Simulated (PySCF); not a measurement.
```xyz
13
charge 0, multiplicity 1
C    -1.8889   -0.2320    1.0287
C    -0.8760   -0.7201    0.3071
F    -1.1031   -1.3636   -0.9095
C     0.5610   -0.1845    0.4476
N     1.3107   -0.4536   -0.7924
C     1.3821    0.7641   -1.5235
O     0.9461    1.8135   -1.2003
H    -1.5102    0.2705    1.9171
H    -2.8953   -0.5377    0.9269
H     1.0613   -0.4126    1.2984
H     0.2793    0.9557    0.3985
H     1.6986   -1.3589   -1.0161
H     1.8083    0.7364   -2.5887
```

Geometry: a frame of a GFN2-xTB molecular-dynamics simulation, not a minimum.

Work out the structure from the coordinates.

Formula C4H6FNO. As SMILES it reads `C=C(F)CNC=O`. It has no ring. Among its groups: amide, alkene, C–F bond. Coordination, clear cases only: 1 C tetrahedral; 1 N trigonal planar; 1 C trigonal planar.

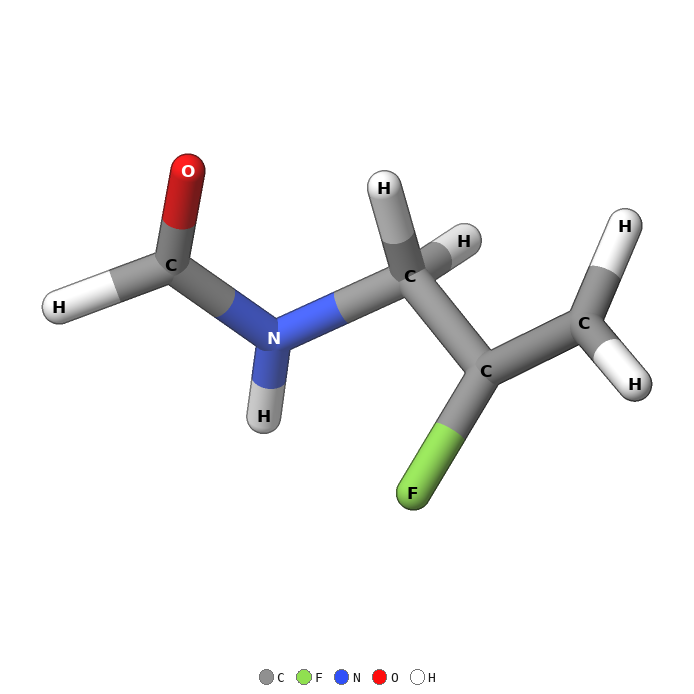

The PBE0/pcSseg-1 NMR shielding run behind this (13 atoms in its input) needed 37 s of wall time on one thread (processor not recorded).
